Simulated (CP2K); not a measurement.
# CH6N+ (methanamine, conjugate acid) at PM6

What is the vertical ionisation energy of CH6N+ (methanamine, conjugate acid) at PM6? 

Program for the calculation: CP2K 2026.2.

4 further runs of the same task are left out: 4 that didn't finish.

## Step 1: The structure to begin with

The species is CH6N+ (8 atoms), meant as a singlet with charge +1. As SMILES, `C[NH3+]`. The coordinates come from a PBE0-D4/def2-TZVP relaxation.

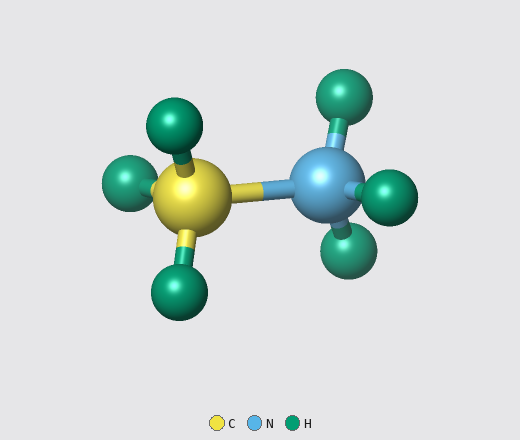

Viewed from a chosen angle; carbon yellow, nitrogen blue, hydrogen teal.

## Step 2: The energy at PM6

File calc.inp:

```
&GLOBAL
    PROJECT calc
    RUN_TYPE ENERGY
    PRINT_LEVEL MEDIUM
&END GLOBAL

&FORCE_EVAL
    METHOD Quickstep
    &DFT
        CHARGE 1
        ! Quickstep
        &QS
            METHOD PM6
            EPS_DEFAULT 1.0E-10
            &SE
                &COULOMB
                    CUTOFF [angstrom] 50
                    RC_RANGE [angstrom] 0
                &END COULOMB
                &EXCHANGE
                    CUTOFF [angstrom] 50
                    RC_RANGE [angstrom] 0
                &END EXCHANGE
            &END SE
        &END QS
        ! no periodic images
        &POISSON
            PERIODIC NONE
            POISSON_SOLVER ANALYTIC
        &END POISSON
        ! self-consistent field
        &SCF
            SCF_GUESS ATOMIC
            EPS_SCF 1.0E-06
            MAX_SCF 150
            &DIAGONALIZATION
                ALGORITHM STANDARD
            &END DIAGONALIZATION
            &MIXING
                METHOD DIRECT_P_MIXING
                ALPHA 0.4
            &END MIXING
        &END SCF
        ! extra output
        &PRINT
            &MOMENTS
                PERIODIC F
                REFERENCE COM
                MAX_MOMENT 1
            &END MOMENTS
            &MO ON
                ENERGIES T
                OCCUPATION_NUMBERS T
                NDIGITS 6
                &EACH
                    QS_SCF 0
                &END EACH
                ADD_LAST NUMERIC
            &END MO
            &HIRSHFELD OFF
            &END HIRSHFELD
        &END PRINT
    &END DFT
    &SUBSYS
        &CELL
            ABC 12.5 12.3 12.9
            PERIODIC NONE
        &END CELL
        &COORD
            C     -0.225100     0.293000    -0.663400
            N      0.218700    -0.284600     0.644500
            H     -0.041000    -0.440800    -1.444600
            H     -1.286800     0.519400    -0.597800
            H      0.345600     1.199300    -0.851500
            H      0.065500     0.371300     1.413900
            H      1.214900    -0.515300     0.632300
            H     -0.291800    -1.142300     0.866700
        &END COORD
        &TOPOLOGY
            &CENTER_COORDINATES
            &END CENTER_COORDINATES
        &END TOPOLOGY
    &END SUBSYS
&END FORCE_EVAL
```

The run is started by

```bash
$ OMP_NUM_THREADS=1 cp2k.psmp -i calc.inp -o calc.out
```

The log of the run:

```text
CP2K| version string:                                       CP2K version 2026.2
[...]
 GLOBAL| Method name                                                        CP2K
[...]
 GLOBAL| Run type                                                         ENERGY
[...]
                             - Atoms:                                          8
[...]
                             - Spherical basis functions:                     14
[...]
 Number of electrons:                                                         14
[...]
     1 P_Mix/Diag. 0.40E+00    0.0     0.79416081        -9.0898608833 -9.09E+00
[...]
    15 DIIS/Diag.  0.28E-06    0.0     0.00000085       -13.8577715263 -1.31E-11
  *** SCF run converged in    15 steps ***
  Core-core repulsion energy [eV]:                            709.91379678357453
  Core Hamiltonian energy [eV]:                              -586.86804719023507
  Two-electron integral energy [eV]:                        -1000.26977998546670
  Electronic energy [eV]:                                   -1087.00293718296848
  Total energy [eV]:                                         -377.08914039939395
  Atomic reference energy [eV]:                               383.50154535758725
  Heat of formation [kcal/mol]:                               147.87358297191977
[...]
 SE_DIPOLE| Moment [Debye]         -0.72095628       0.93864234      -2.12495035
 SE_DIPOLE| Derivative [a.u.]       0.00000000       0.00000000       0.00000000
 ENERGY| Total FORCE_EVAL ( QS ) energy [hartree]            -13.857771526328982
[...]
```

Wall time 1.1 s (1 thread of AMD EPYC 9R14 (Zen 4), shared host); peak memory 0.19 GiB.

## Step 3: Doublet [CH6N]2+, same level

File mol.inp:

```
&FORCE_EVAL
 METHOD QS
 &DFT
  CHARGE 2
  MULTIPLICITY 2
  UKS T
  ! Quickstep
  &QS
   METHOD PM6
   EPS_DEFAULT 1.0E-10
   &SE
    &COULOMB
     CUTOFF [angstrom] 50
     RC_RANGE [angstrom] 0
    &END
    &EXCHANGE
     CUTOFF [angstrom] 50
     RC_RANGE [angstrom] 0
    &END
   &END
  &END
  &POISSON
   PERIODIC NONE
   POISSON_SOLVER ANALYTIC
  &END
  ! SCF settings
  &SCF
   SCF_GUESS ATOMIC
   EPS_SCF 1.0E-06
   MAX_SCF 150
   &DIAGONALIZATION
    ALGORITHM STANDARD
   &END
   &MIXING
    METHOD DIRECT_P_MIXING
    ALPHA 0.4
   &END
  &END
  ! extra output
  &PRINT
   &MOMENTS
    PERIODIC F
    REFERENCE COM
    MAX_MOMENT 1
   &END
   &MO ON
    ENERGIES T
    OCCUPATION_NUMBERS T
    NDIGITS 6
    &EACH
     QS_SCF 0
    &END
    ADD_LAST NUMERIC
   &END
   &HIRSHFELD OFF
   &END
  &END
 &END
 &SUBSYS
  &CELL
   ABC [angstrom] 12.5 12.3 12.9
   PERIODIC NONE
  &END
  &COORD
   C     -0.225100     0.293000    -0.663400
   N      0.218700    -0.284600     0.644500
   H     -0.041000    -0.440800    -1.444600
   H     -1.286800     0.519400    -0.597800
   H      0.345600     1.199300    -0.851500
   H      0.065500     0.371300     1.413900
   H      1.214900    -0.515300     0.632300
   H     -0.291800    -1.142300     0.866700
  &END
  &TOPOLOGY
   &CENTER_COORDINATES
   &END
  &END
 &END
&END

&GLOBAL
 PROJECT_NAME mol
 RUN_TYPE ENERGY
 PRINT_LEVEL MEDIUM
&END
```

The run is started by

```bash
$ OMP_NUM_THREADS=1 cp2k.psmp -i mol.inp -o mol.out
```

The log of the run:

```text
CP2K| version string:                                       CP2K version 2026.2
[...]
 GLOBAL| Method name                                                        CP2K
[...]
 GLOBAL| Run type                                                         ENERGY
[...]
                             - Atoms:                                          8
[...]
                             - Spherical basis functions:                     14
[...]
 Number of electrons:                                                          7
[...]
     1 P_Mix/Diag. 0.40E+00    0.0     0.38846014        -8.4146624352 -8.41E+00
[...]
    17 DIIS/Diag.  0.17E-06    0.0     0.00000046       -13.1424498100 -3.49E-12
  *** SCF run converged in    17 steps ***
  Core-core repulsion energy [eV]:                            709.91379678357453
  Core Hamiltonian energy [eV]:                              -564.17430077750930
  Two-electron integral energy [eV]:                        -1006.72748520053176
  Electronic energy [eV]:                                   -1067.53804337777524
  Total energy [eV]:                                         -357.62424659420071
  Atomic reference energy [eV]:                               383.50154535758725
  Heat of formation [kcal/mol]:                               596.74473317339107
[...]
 SE_DIPOLE| Moment [Debye]          0.59019337       0.15517478       0.42600943
 SE_DIPOLE| Derivative [a.u.]       0.00000000       0.00000000       0.00000000
 ENERGY| Total FORCE_EVAL ( QS ) energy [hartree]            -13.142449809954627
[...]
```

Run time: 1.2 s. Hardware: 1 thread of AMD EPYC 9R14 (Zen 4), shared host; peak memory 0.19 GiB.

## Step 4: Outcome

Level: PM6.

| quantity | value |
| --- | --- |
| singlet CH6N+: total energy | -13.85777 Eh |
| singlet CH6N+: HOMO energy | -19.67 eV |
| singlet CH6N+: heat of formation | 147.9 kcal/mol |
| doublet [CH6N]2+: total energy | -13.14245 Eh |
| doublet [CH6N]2+: HOMO energy (highest over α and β) | -27.40 eV |
| doublet [CH6N]2+: heat of formation | 596.7 kcal/mol |
| vertical ionisation energy (to the doublet dication) | 19.465 eV |

In words: The vertical ionisation energy comes to 19.46 eV (449 kcal/mol).
